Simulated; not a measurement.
**BeS7: from a guess to a relaxed structure**

Where does this trial cell of BeS7 go when cell and atoms are let free?

Program: an electronic-structure code. Level of theory: DFT PBE, scalar-relativistic, plane waves, PAW. These are calculated values, not measurements.

## Step 1: Starting point

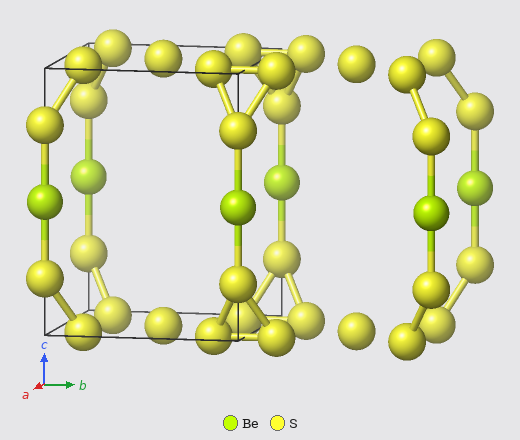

Start, viewed slightly off an axis; beryllium green, sulfur yellow. 1×2×1 cells are drawn. Atoms on the faces are drawn again on the opposite ones.

As a file:

```
Be S
1.0
     5.16183    0.00000    0.00000
     0.00000    5.16183    0.00000
     0.00000    0.00000    7.01796
Be S
1 7
Cartesian
  0.0000 0.0000 3.5090
  0.8353 0.8353 0.0000
  4.3265 4.3265 0.0000
  4.3265 0.8353 0.0000
  0.8353 4.3265 0.0000
  0.0000 0.0000 5.5247
  0.0000 0.0000 1.4933
  2.5809 2.5809 0.0000
```

The cell is invented: random cell by space group and Wyckoff sites (P4/mmm, No. 123). Its size is a rough estimate.

## Step 2: Probe: one point on a coarse mesh

The input, input.yaml:

```yaml
crystal:
  lattice:
    - [5.16182664, 0.0, 0.0]
    - [0.0, 5.16182664, 0.0]
    - [0.0, 0.0, 7.01795886]
  atoms:
    - { symbol: Be, position: [0.0, 0.0, 0.5] }
    - { symbol: S, position: [0.16183181, 0.16183181, 0.0] }
    - { symbol: S, position: [0.83816819, 0.83816819, 0.0] }
    - { symbol: S, position: [0.83816819, 0.16183181, 0.0] }
    - { symbol: S, position: [0.16183181, 0.83816819, 0.0] }
    - { symbol: S, position: [0.0, 0.0, 0.7872177] }
    - { symbol: S, position: [0.0, 0.0, 0.2127823] }
    - { symbol: S, position: [0.5, 0.5, 0.0] }
basis:
  ecutwfc: 420
kpoints:
  mp_grid: { grid: [4, 4, 4] }
hamiltonian:
  xc: pbe
scf:
  occupations: { method: gaussian, width: 0.1 }
  lower_state_search: "off"
output:
  forces: true
  stress: true
  eigenvalues: true
```

Command:

```sh
$ dft run input.yaml --threads 1 --pin off --max-ram 2560MiB --backend cpu --events-out ev --progress --plain --runs-dir out
```

The program printed (excerpt; [...] marks lines left out):

```text
[...]
SCF converged after 9 iterations
Free energy (F): -6368.598157 eV
[...]
E sigma→0 (E₀):  -6368.584774 eV
Entropy (-TS):   -0.026766 eV (-3.346 meV/atom)
Fermi energy:    4.844337 eV
[...]
--- Forces (eV/Å), atoms counted from 1 ---
  atom   1  Be    -0.00000000    -0.00000000     0.00000000
  atom   2  S     24.63270658    24.63270658     0.00000000
  atom   3  S    -24.63270658   -24.63270658     0.00000000
  atom   4  S    -24.63270658    24.63270658     0.00000000
  atom   5  S     24.63270658   -24.63270658     0.00000000
  atom   6  S      0.00000000     0.00000000   -23.20963267
  atom   7  S      0.00000000     0.00000000    23.20963267
  atom   8  S     -0.00000000     0.00000000     0.00000000
[...]
--- Stress (GPa, compression-positive) ---
       75.719100       0.000000       0.000000
        0.000000      75.719100       0.000000
        0.000000       0.000000      53.467545
  P = ⅓ Tr σ = 68.3019 GPa (683.019 kbar)
--- Band table (eV; the first three rows and the last of 18) ---
[...]
```

Run time: 6.7 s. Hardware: 1 thread of AMD EPYC 7B13 (Zen 3), shared host; peak memory 0.47 GiB.

Read-out: pressure 68.3 GPa, largest force 34.84 eV/Å, gap on this mesh none (metal). A cheap, loose relaxation comes first.

[end of part 1 of 4]
